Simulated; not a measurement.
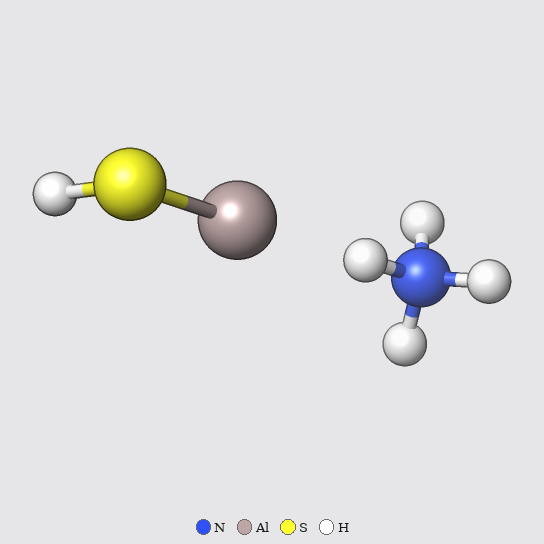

The species has charge +1 and is a spin singlet. Computed geometry: PBE0-D4/def2-TZVP optimisation. No frequency run is at hand to confirm it as a minimum. Level of theory: RKS B3LYP-D4/def2-TZVPP.

> Give the dispersion correction at this level.

−17.5 kJ/mol.

The B3LYP-D4/def2-TZVPP run behind this (8 atoms in its input) took 2 s of wall time on 2 threads of Intel Xeon Platinum 8375C. The host was shared with other jobs. The program was a development build.
